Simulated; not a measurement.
# 1T-SnSe₂ 3 layers: how its atoms lie

1T-SnSe₂ 3 layers; a = 3.823 Å in the plane. This is the relaxed structure, by PBE with D3(BJ) dispersion.

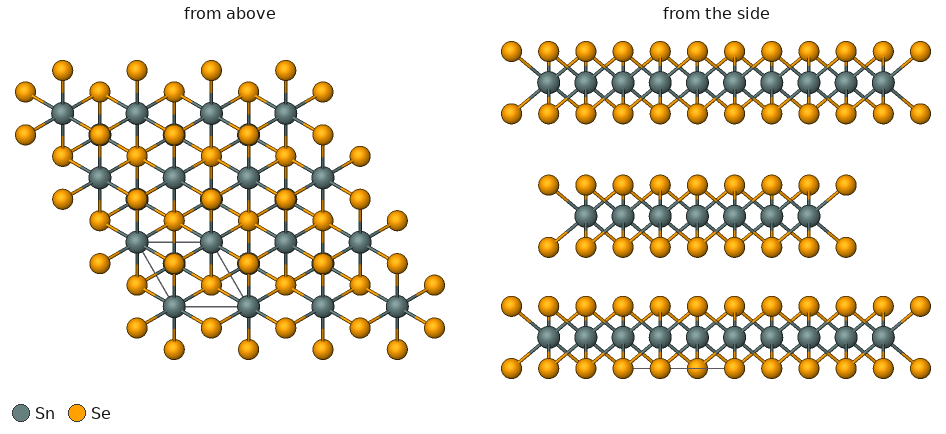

Three layers lie on one another. The gap between them, from the highest nuclei of one to the lowest of the next, measures 3.03 or 3.67 Å, and no bonds cross it. The closest atoms on its two sides are 3.75 Å apart. Each Sn has six Se neighbours, 2.73 Å away, at the corners of an octahedron. Seen from above, the upper and lower neighbours of Sn show at different places, turned by about 60°, which tells the octahedron from a prism.

Measured cost: 12 min on 4 threads of Arm Neoverse V1, shared host (cell relaxation, PBE-D3(BJ), SnSe2, 9 atoms, k-mesh 12×12×1, cutoff 420 eV).
